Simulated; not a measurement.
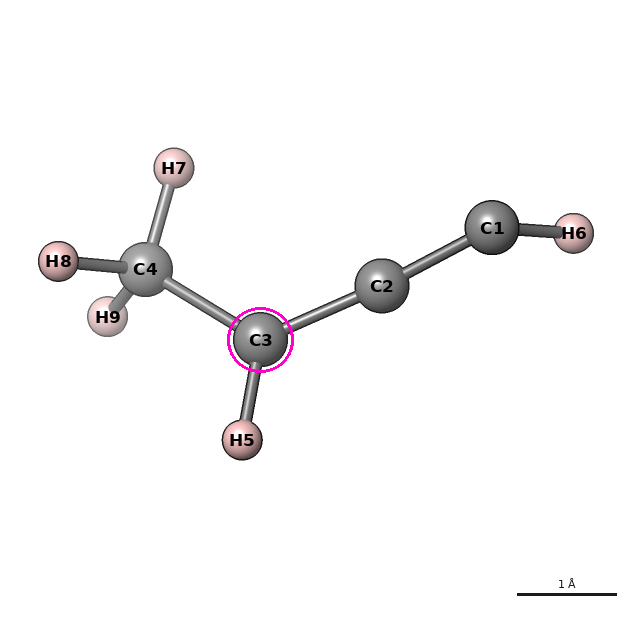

Orthographic view. Distant atoms are faded towards the background colour. Charge −1, singlet. The geometry was computed by an optimisation with PBE-D4/def2-SVPD. No frequency run is at hand to confirm it as a minimum.

> Which atoms are bonded to the circled atom?

The circled atom is C3; it is bonded to C2, C4, H5.

> Which atom is farthest from the viewer?

H9, 1.3 Å behind the mean position.

> Which two atoms are farthest apart in space?

H6 and H8, 5.28 Å.

> Of C4 and H8, which is nearer the viewer?

H8; the bond to C4 points away from the viewer, so it looks shorter than its 1.12 Å.

The calculation behind this (9 atoms in its input) needed 13 s (wall time) on 2 threads of AMD EPYC 9B45. The host was shared with other jobs. The program was a development build.
